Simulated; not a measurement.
# Run report: C$_{3}$H$_{2}$F$_{3}$, geometry relaxation

C$_{3}$H$_{2}$F$_{3}$, multiplicity 2, computed with PBE0/def2-SVP, UKS.

Figures and captions count atoms from 1; the log counts them from 0 in places.

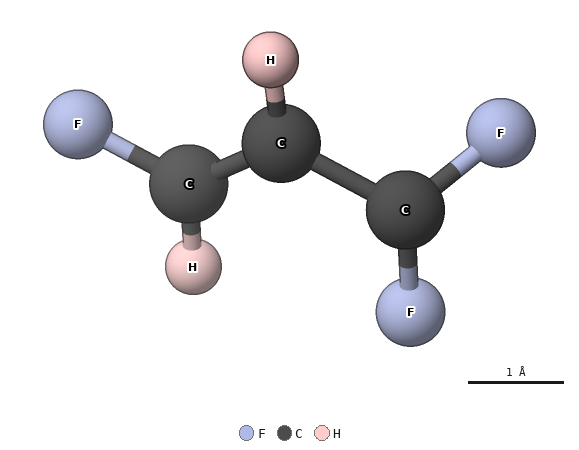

Figure 1. The starting structure (ball-and-stick view, seen at a tilt). Bond lengths as drawn: C–C 1.32 to 1.49 Å, C–F 1.33 to 1.34 Å and C–H 1.08 Å.

The input
```yaml
crystal:
  periodic: [false, false, false]
  atoms:
    - {symbol: F, position_ang: [0.590290, -2.058840, 1.419150]}
    - {symbol: C, position_ang: [0.552520, -1.156780, 0.448730]}
    - {symbol: C, position_ang: [-0.245360, -0.108770, 0.511630]}
    - {symbol: C, position_ang: [-0.289000, 0.902920, -0.574830]}
    - {symbol: F, position_ang: [-1.519290, 1.000270, -1.099280]}
    - {symbol: F, position_ang: [0.551000, 0.620850, -1.578300]}
    - {symbol: H, position_ang: [1.230340, -1.380110, -0.366320]}
    - {symbol: H, position_ang: [-0.901340, 0.058430, 1.356220]}
basis:
  gaussian: {orbitals: def2-SVP}
magnetization: {spin_polarized: true, initial_magnetization: 1}
hamiltonian: {xc: {name: PBE0}}
relax: {}
```

Run as:
```bash
dft run molecule.yaml --threads 1 --pin off --max-ram 3480MiB --events-out events.jsonl --progress --plain --runs-dir runs
```

Log
```
The last accepted step is kept in runs//last_step.txt (removed where the run ends without a failure and the disk answers)
Functional definition: PBE0
  name "PBE0"
  parameter a = 0.25
  parameter kappa = 0.804
  parameter beta = 0.06672455060314922
  exchange = (1 - a)*pbe_x(kappa = kappa, mu = beta*pi^2/3) + a*exact_x
  correlation = pbe_c(beta = beta)
1033 factors; integrals over basis functions are off by at most 2.4e-4 eV
mean field evaluation 1: about -11268.1559 eV, gradient 2.7e1 eV
mean field evaluation 2: about -11267.6924 eV, gradient 2.9e1 eV
mean field evaluation 4: about -11271.4122 eV, gradient 1.4e0 eV
mean field evaluation 8: about -11271.4775 eV, gradient 1.3e-1 eV
mean field evaluation 16: about -11271.4776 eV, gradient 2.5e-4 eV
mean field -11271.47762362 eV, -414.2191625862 hartree, gradient 5.3e-5 eV, S^2 0.759700; 0 other end points of the search recorded, 0 dependent functions left out
the calculation of the forces begins
reference -11271.47763994 eV, -414.2191631859 hartree; 24, 23 occupied and 70, 71 virtual orbitals, 1033 factors
relax step   1: F+E_penalty+E_count = -11271.47762362 eV  Δ(F+E_penalty+E_count) = +0.000e0 eV  max|allowed force component| = 2.180e0 eV/Å  Δτ_max = 0.0000 Å  (33 SCF iters, accepted)
these checks for a lower state are left out or cut short: starts, cluster_reference, orbital_swaps, neighbouring_geometries, increment
1033 factors; integrals over basis functions are off by at most 2.4e-4 eV
mean field -11271.64873378 eV, -414.2254507686 hartree, gradient 2.7e-5 eV, S^2 0.769954; 0 other end points of the search recorded, 0 dependent functions left out
the calculation of the forces begins
reference -11271.64874997 eV, -414.2254513633 hartree; 24, 23 occupied and 70, 71 virtual orbitals, 1033 factors
relax step   2: F+E_penalty+E_count = -11271.64873378 eV  Δ(F+E_penalty+E_count) = -1.711e-1 eV  max|allowed force component| = 1.119e0 eV/Å  Δτ_max = 0.1280 Å  (36 SCF iters, accepted)
these checks for a lower state are left out or cut short: starts, cluster_reference, orbital_swaps, neighbouring_geometries, increment
1033 factors; integrals over basis functions are off by at most 2.5e-4 eV
mean field evaluation 32: about -11271.7460 eV, gradient 9.8e-5 eV
mean field -11271.74599677 eV, -414.2290251175 hartree, gradient 1.6e-5 eV, S^2 0.784977; 0 other end points of the search recorded, 0 dependent functions left out
the calculation of the forces begins
reference -11271.74601285 eV, -414.2290257084 hartree; 24, 23 occupied and 70, 71 virtual orbitals, 1033 factors
relax step   3: F+E_penalty+E_count = -11271.74599677 eV  Δ(F+E_penalty+E_count) = -9.726e-2 eV  max|allowed force component| = 1.684e0 eV/Å  Δτ_max = 0.1817 Å  (41 SCF iters, accepted)
these checks for a lower state are left out or cut short: starts, cluster_reference, orbital_swaps, neighbouring_geometries, increment
1033 factors; integrals over basis functions are off by at most 2.5e-4 eV
mean field -11271.81650347 eV, -414.2316161909 hartree, gradient 2.4e-5 eV, S^2 0.789009; 0 other end points of the search recorded, 0 dependent functions left out
the calculation of the forces begins
reference -11271.81651960 eV, -414.2316167836 hartree; 24, 23 occupied and 70, 71 virtual orbitals, 1033 factors
relax step   4: F+E_penalty+E_count = -11271.81650347 eV  Δ(F+E_penalty+E_count) = -7.051e-2 eV  max|allowed force component| = 1.746e0 eV/Å  Δτ_max = 0.1433 Å  (36 SCF iters, accepted)
these checks for a lower state are left out or cut short: starts, cluster_reference, orbital_swaps, neighbouring_geometries, increment
1033 factors; integrals over basis functions are off by at most 2.6e-4 eV
mean field -11271.89811810 eV, -414.2346154732 hartree, gradient 2.4e-5 eV, S^2 0.785565; 0 other end points of the search recorded, 0 dependent functions left out
the calculation of the forces begins
reference -11271.89813436 eV, -414.2346160707 hartree; 24, 23 occupied and 70, 71 virtual orbitals, 1033 factors
relax step   5: F+E_penalty+E_count = -11271.89811810 eV  Δ(F+E_penalty+E_count) = -8.161e-2 eV  max|allowed force component| = 1.034e0 eV/Å  Δτ_max = 0.1749 Å  (37 SCF iters, accepted)
these checks for a lower state are left out or cut short: starts, cluster_reference, orbital_swaps, neighbouring_geometries, increment
1033 factors; integrals over basis functions are off by at most 2.5e-4 eV
mean field -11271.92055968 eV, -414.2354401861 hartree, gradient 1.3e-5 eV, S^2 0.782837; 0 other end points of the search recorded, 0 dependent functions left out
the calculation of the forces begins
reference -11271.92057585 eV, -414.2354407804 hartree; 24, 23 occupied and 70, 71 virtual orbitals, 1033 factors
relax step   6: F+E_penalty+E_count = -11271.92055968 eV  Δ(F+E_penalty+E_count) = -2.244e-2 eV  max|allowed force component| = 1.344e0 eV/Å  Δτ_max = 0.1196 Å  (40 SCF iters, accepted)
these checks for a lower state are left out or cut short: starts, cluster_reference, orbital_swaps, neighbouring_geometries, increment
1033 factors; integrals over basis functions are off by at most 2.4e-4 eV
mean field evaluation 64: about -11271.9508 eV, gradient 1.1e-5 eV
mean field -11271.95083247 eV, -414.2365526906 hartree, gradient 1.2e-5 eV, S^2 0.785021; 0 other end points of the search recorded, 0 dependent functions left out
the calculation of the forces begins
reference -11271.95084855 eV, -414.2365532816 hartree; 24, 23 occupied and 70, 71 virtual orbitals, 1033 factors
relax step   7: F+E_penalty+E_count = -11271.95083247 eV  Δ(F+E_penalty+E_count) = -3.027e-2 eV  max|allowed force component| = 2.356e-1 eV/Å  Δτ_max = 0.0544 Å  (34 SCF iters, accepted)
these checks for a lower state are left out or cut short: starts, cluster_reference, orbital_swaps, neighbouring_geometries, increment
1033 factors; integrals over basis functions are off by at most 2.4e-4 eV
mean field -11271.95313757 eV, -414.2366374015 hartree, gradient 2.0e-5 eV, S^2 0.783664; 0 other end points of the search recorded, 0 dependent functions left out
the calculation of the forces begins
reference -11271.95315366 eV, -414.2366379929 hartree; 24, 23 occupied and 70, 71 virtual orbitals, 1033 factors
relax step   8: F+E_penalty+E_count = -11271.95313757 eV  Δ(F+E_penalty+E_count) = -2.305e-3 eV  max|allowed force component| = 1.415e-1 eV/Å  Δτ_max = 0.0181 Å  (36 SCF iters, accepted)
these checks for a lower state are left out or cut short: starts, cluster_reference, orbital_swaps, neighbouring_geometries, increment
1033 factors; integrals over basis functions are off by at most 2.4e-4 eV
mean field -11271.95377152 eV, -414.2366606986 hartree, gradient 2.4e-5 eV, S^2 0.784039; 0 other end points of the search recorded, 0 dependent functions left out
the calculation of the forces begins
reference -11271.95378762 eV, -414.2366612902 hartree; 24, 23 occupied and 70, 71 virtual orbitals, 1033 factors
relax step   9: F+E_penalty+E_count = -11271.95377152 eV  Δ(F+E_penalty+E_count) = -6.339e-4 eV  max|allowed force component| = 3.324e-2 eV/Å  Δτ_max = 0.0066 Å  (29 SCF iters, accepted)
these checks for a lower state are left out or cut short: starts, cluster_reference, orbital_swaps, neighbouring_geometries, increment
1033 factors; integrals over basis functions are off by at most 2.4e-4 eV
mean field -11271.95376358 eV, -414.2366604070 hartree, gradient 1.2e-5 eV, S^2 0.784032; 0 other end points of the search recorded, 0 dependent functions left out
the calculation of the forces begins
reference -11271.95377968 eV, -414.2366609987 hartree; 24, 23 occupied and 70, 71 virtual orbitals, 1033 factors
relax step  10: F+E_penalty+E_count = -11271.95376358 eV  Δ(F+E_penalty+E_count) = +7.936e-6 eV  max|allowed force component| = 3.055e-2 eV/Å  Δτ_max = 0.0051 Å  (30 SCF iters, rejected (line search))
these checks for a lower state are left out or cut short: starts, cluster_reference, orbital_swaps, neighbouring_geometries, increment
1033 factors; integrals over basis functions are off by at most 2.4e-4 eV
mean field -11271.95383396 eV, -414.2366629931 hartree, gradient 1.2e-5 eV, S^2 0.784029; 0 other end points of the search recorded, 0 dependent functions left out
the calculation of the forces begins
reference -11271.95385006 eV, -414.2366635848 hartree; 24, 23 occupied and 70, 71 virtual orbitals, 1033 factors
relax step  11: F+E_penalty+E_count = -11271.95383396 eV  Δ(F+E_penalty+E_count) = -6.244e-5 eV  max|allowed force component| = 6.066e-3 eV/Å  Δτ_max = 0.0025 Å  (28 SCF iters, accepted)
1033 factors; integrals over basis functions are off by at most 2.4e-4 eV
mean field evaluation 96: about -11271.8641 eV, gradient 1.9e0 eV
```

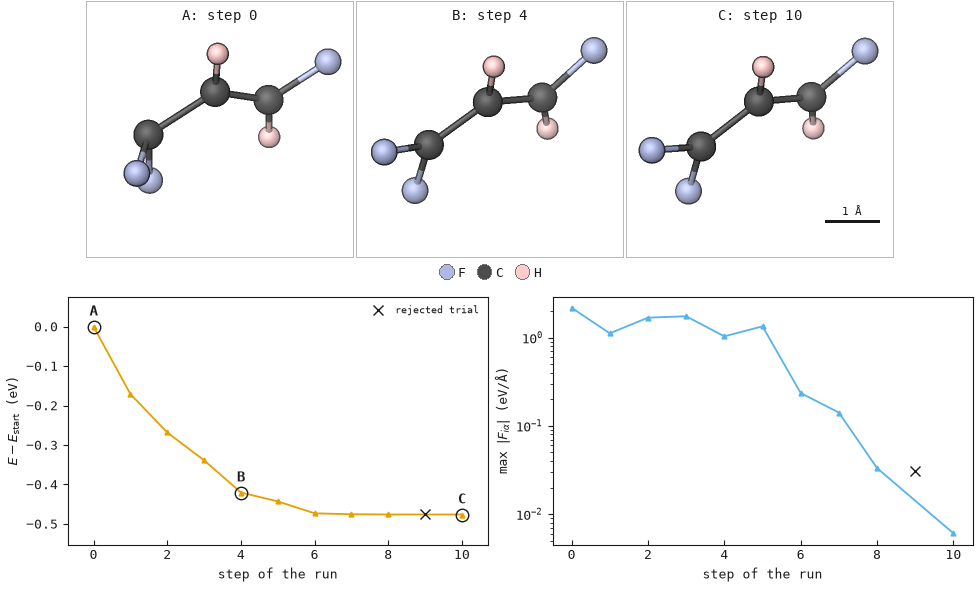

Figure 2. Frames of the relaxation (ball-and-stick view, seen at an oblique angle) above the curves, on which the letters mark them (the first geometry is step 0 here and step 1 in the log).

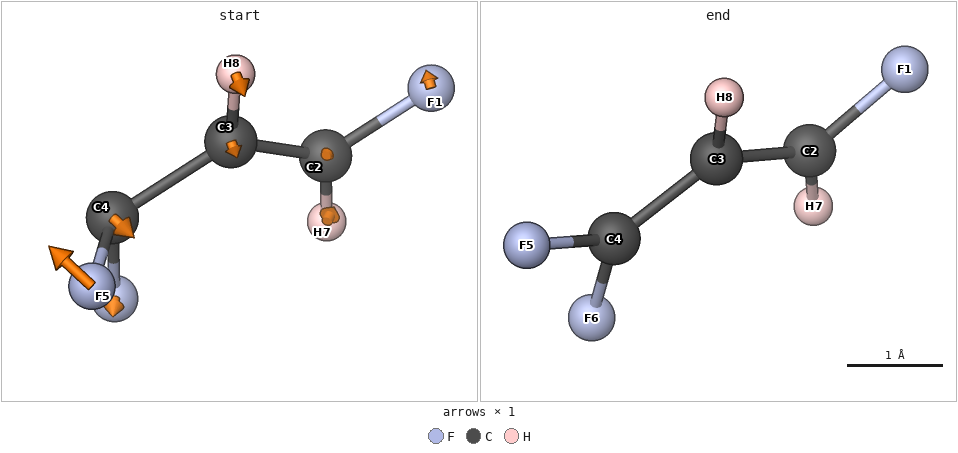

Figure 3. Before (left) and after (right) the relaxation, at one scale (ball-and-stick view, seen at an oblique angle). The orange arrows give the displacements, at true length. Over 10 geometry steps the energy falls by 0.476 eV. The largest force component goes from 2.2 to 0.0061 eV/Å. The line search rejected the trial step at point 9 (counted from 0) and went back. The atom that moves furthest after the best rigid fit is F5 (0.64 Å). Largest moves by element: F 0.64 Å, C 0.34 Å, H 0.28 Å. Among the contacts that change: C3–C4 1.485 → 1.368 Å, C2–C3 1.319 → 1.386 Å, C4–F5 1.341 → 1.310 Å, C2–H7 1.083 → 1.091 Å. Among the angles that change: C3–C4–F5 111.3° → 124.1°, C3–C4–F6 112.7° → 123.9°, F5–C4–F6 107.3° → 112.0°. (Atoms are counted from 1 in the order of the input.)

```
mean field -11271.95383396 eV, -414.2366629931 hartree, gradient 1.2e-5 eV, S^2 0.784029; 1 other end points of the search recorded, 0 dependent functions left out
the calculation of the forces begins
reference -11271.95385006 eV, -414.2366635848 hartree; 24, 23 occupied and 70, 71 virtual orbitals, 1033 factors
Total energy: -11271.95385006 eV, -414.2366635848 hartree
Atom 0 at     0.667555    -1.954628     1.589980 Å, force     0.000035    -0.000959     0.000470 eV/Å
Atom 1 at     0.653320    -1.196891     0.499101 Å, force     0.001359     0.001554    -0.002878 eV/Å
Atom 2 at    -0.318203    -0.217784     0.364759 Å, force    -0.000620     0.002014     0.000220 eV/Å
Atom 3 at    -0.434311     0.622509    -0.708687 Å, force     0.002217    -0.006066     0.005026 eV/Å
Atom 4 at    -1.357974     1.543929    -0.824181 Å, force    -0.002648     0.005469    -0.003371 eV/Å
Atom 5 at     0.369516     0.599224    -1.747121 Å, force    -0.000605    -0.000682     0.000484 eV/Å
Atom 6 at     1.440633    -1.423500    -0.221691 Å, force     0.000602    -0.000620     0.000305 eV/Å
Atom 7 at    -1.051377    -0.094890     1.164839 Å, force    -0.000340    -0.000709    -0.000256 eV/Å
Dipole moment:     0.007871     0.010553    -0.026077 e Å
```

Trajectory as extended XYZ (Å, eV, eV/Å), 11 frames, from step=1 to step=11
```
8
Properties=species:S:1:pos:R:3:forces:R:3 step=1 energy=-11271.47762
F     0.5903   -2.0588    1.4191    0.0220   0.0380  -0.0808
C     0.5525   -1.1568    0.4487    0.4420  -0.8030   0.4838
C    -0.2454   -0.1088    0.5116   -0.2443   1.7757  -0.5298
C    -0.2890    0.9029   -0.5748   -0.6239  -2.1796  -0.5607
F    -1.5193    1.0003   -1.0993    0.3055   0.7389   0.3488
F     0.5510    0.6209   -1.5783    0.1118   0.5387   0.3249
H     1.2303   -1.3801   -0.3663    0.2258  -0.0418  -0.2833
H    -0.9013    0.0584    1.3562   -0.2388  -0.0669   0.2971
8
Properties=species:S:1:pos:R:3:forces:R:3 step=2 energy=-11271.64873
F     0.6146   -2.0600    1.4549    0.0969   0.1211   0.0366
C     0.5766   -1.1720    0.4735    0.2892  -0.5512   0.1855
C    -0.2513   -0.1284    0.5039   -0.3834   1.1187  -1.0582
C    -0.3114    0.8286   -0.6076   -0.6124  -0.6904  -0.1447
F    -1.5362    1.1267   -1.0879    0.9803  -0.0068   0.5329
F     0.5397    0.6498   -1.6219   -0.3338   0.0413   0.5035
H     1.2634   -1.4032   -0.3417    0.0625   0.0210  -0.0768
H    -0.9262    0.0366    1.3438   -0.0993  -0.0537   0.0212
8
Properties=species:S:1:pos:R:3:forces:R:3 step=3 energy=-11271.74600
F     0.6906   -2.0101    1.5166   -0.1251   0.1868  -0.1585
C     0.5794   -1.2005    0.4691    0.4258  -0.1424   0.2502
C    -0.2968   -0.1667    0.4520   -0.0676   0.2014  -0.2589
C    -0.3185    0.7662   -0.6142   -1.3731   0.2435  -0.8501
F    -1.5112    1.2947   -1.0235    1.6839  -0.5093   0.6484
F     0.5067    0.6147   -1.6459   -0.3988   0.0732   0.4302
H     1.3083   -1.4182   -0.3210   -0.1499   0.0342   0.0556
H    -0.9894   -0.0021    1.2839    0.0047  -0.0875  -0.1169
8
Properties=species:S:1:pos:R:3:forces:R:3 step=4 energy=-11271.81650
F     0.7035   -1.9877    1.5481   -0.0817   0.1934  -0.0667
C     0.6231   -1.1847    0.4934    0.1617  -0.3250   0.0097
C    -0.3111   -0.1900    0.4201   -0.0009   0.1889  -0.0404
C    -0.3350    0.7204   -0.6360   -1.5657   0.6199  -0.7252
F    -1.4709    1.4117   -0.9513    1.7456  -0.8642   0.5011
F     0.4572    0.5857   -1.6864   -0.2925   0.1281   0.3136
H     1.3411   -1.4288   -0.2973   -0.0301   0.1009   0.1075
H    -1.0388   -0.0487    1.2264    0.0636  -0.0421  -0.0996
8
Properties=species:S:1:pos:R:3:forces:R:3 step=5 energy=-11271.89812
F     0.6040   -1.9259    1.6136    0.2802  -0.1344  -0.1466
C     0.6732   -1.2176    0.4884   -0.5794   0.7015  -0.2202
C    -0.3025   -0.2000    0.3470    1.0339  -0.8194   0.0399
C    -0.4125    0.6696   -0.6947   -0.3323  -0.1448  -0.0475
F    -1.4184    1.4985   -0.8334    0.0765   0.1567   0.0230
F     0.3560    0.6582   -1.7551    0.1399   0.0018  -0.0654
H     1.4780   -1.5056   -0.2200   -0.4929   0.1857   0.4487
H    -1.0085   -0.0992    1.1713   -0.1260   0.0531  -0.0319
8
Properties=species:S:1:pos:R:3:forces:R:3 step=6 energy=-11271.92056
F     0.6722   -1.9563    1.5822   -0.0475  -0.0232   0.0988
C     0.6486   -1.1833    0.5034    0.7498  -0.8153   0.2246
C    -0.3047   -0.2310    0.3619   -1.3435   0.8622   0.2812
C    -0.4588    0.5842   -0.7301    0.2197   0.0637  -0.0084
F    -1.3247    1.5603   -0.7921   -0.2136   0.1308  -0.0253
F     0.3646    0.5944   -1.7509    0.0873  -0.0416  -0.1579
H     1.4360   -1.4011   -0.2085    0.2098  -0.0497  -0.2113
H    -1.0640   -0.0892    1.1512    0.3380  -0.1270  -0.2016
8
Properties=species:S:1:pos:R:3:forces:R:3 step=7 energy=-11271.95083
F     0.6732   -1.9645    1.5920   -0.0492   0.0743  -0.0319
C     0.6547   -1.2007    0.5042   -0.0705   0.0575   0.0212
C    -0.3139   -0.2179    0.3668   -0.0584   0.1448  -0.1919
C    -0.4362    0.6238   -0.7154   -0.0027  -0.1193   0.2356
F    -1.3655    1.5455   -0.8249    0.1368  -0.1232   0.0034
F     0.3702    0.6087   -1.7530   -0.0599  -0.0022   0.0566
H     1.4394   -1.4291   -0.2158    0.0514  -0.0025  -0.0623
H    -1.0528   -0.0878    1.1630    0.0525  -0.0295  -0.0307
8
Properties=species:S:1:pos:R:3:forces:R:3 step=8 energy=-11271.95314
F     0.6615   -1.9506    1.5925    0.0192  -0.0185   0.0034
C     0.6553   -1.1974    0.4985   -0.0057   0.0175  -0.0252
C    -0.3160   -0.2161    0.3613    0.0789  -0.1415   0.1023
C    -0.4325    0.6226   -0.7078   -0.0692   0.1298  -0.1121
F    -1.3619    1.5403   -0.8190    0.0283  -0.0047  -0.0216
F     0.3674    0.6042   -1.7487    0.0061  -0.0018  -0.0042
H     1.4442   -1.4307   -0.2205   -0.0371   0.0153   0.0345
H    -1.0487   -0.0944    1.1608   -0.0207   0.0039   0.0229
8
Properties=species:S:1:pos:R:3:forces:R:3 step=9 energy=-11271.95377
F     0.6663   -1.9546    1.5903    0.0006  -0.0062   0.0089
C     0.6532   -1.1973    0.4993    0.0166  -0.0080  -0.0112
C    -0.3175   -0.2182    0.3641   -0.0003   0.0240  -0.0166
C    -0.4330    0.6235   -0.7088   -0.0013  -0.0332   0.0313
F    -1.3591    1.5422   -0.8227   -0.0154   0.0276  -0.0125
F     0.3685    0.6009   -1.7487    0.0082  -0.0020  -0.0049
H     1.4414   -1.4247   -0.2205   -0.0054   0.0024   0.0023
H    -1.0506   -0.0938    1.1639   -0.0030  -0.0045   0.0026
8
Properties=species:S:1:pos:R:3:forces:R:3 step=10 energy=-11271.95376 accepted=F
F     0.6685   -1.9540    1.5908   -0.0013   0.0054  -0.0110
C     0.6538   -1.1971    0.4990   -0.0013   0.0011   0.0060
C    -0.3175   -0.2176    0.3651   -0.0286   0.0074   0.0024
C    -0.4358    0.6225   -0.7083    0.0122   0.0151  -0.0250
F    -1.3578    1.5462   -0.8256    0.0158  -0.0305   0.0191
F     0.3694    0.5992   -1.7459   -0.0017  -0.0003  -0.0001
H     1.4404   -1.4249   -0.2221    0.0022   0.0012  -0.0004
H    -1.0519   -0.0964    1.1641    0.0026   0.0006   0.0091
8
Properties=species:S:1:pos:R:3:forces:R:3 step=11 energy=-11271.95383
F     0.6676   -1.9546    1.5900    0.0000  -0.0010   0.0005
C     0.6533   -1.1969    0.4991    0.0014   0.0016  -0.0029
C    -0.3182   -0.2178    0.3648   -0.0006   0.0020   0.0002
C    -0.4343    0.6225   -0.7087    0.0022  -0.0061   0.0050
F    -1.3580    1.5439   -0.8242   -0.0026   0.0055  -0.0034
F     0.3695    0.5992   -1.7471   -0.0006  -0.0007   0.0005
H     1.4406   -1.4235   -0.2217    0.0006  -0.0006   0.0003
H    -1.0514   -0.0949    1.1648   -0.0003  -0.0007  -0.0003
```

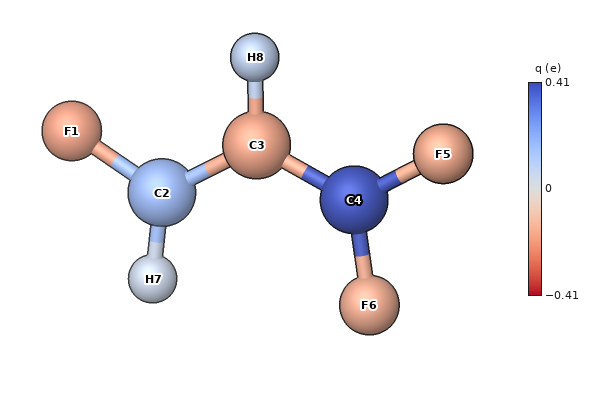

Figure 4. Mulliken charges, as the colour of each atom (ball-and-stick view, seen at a tilt; atoms are numbered from 1 in the order of the input). By element: F −0.20 to −0.16, C −0.18 to +0.39 and H +0.05 to +0.08 e.

Results in brief

- outcome: converged
- total energy: −414.236664 hartree
- basis functions: 94
- largest force: 0.008 eV/Å
- ⟨S²⟩: 0.784
- SCF solution under orbital rotations: stable
- dipole moment: 0.14 D
- hardware: 1 thread of Arm Neoverse V1, 24 GiB of memory available, shared host
- wall time: 70 s
- peak memory: 0.26 GiB
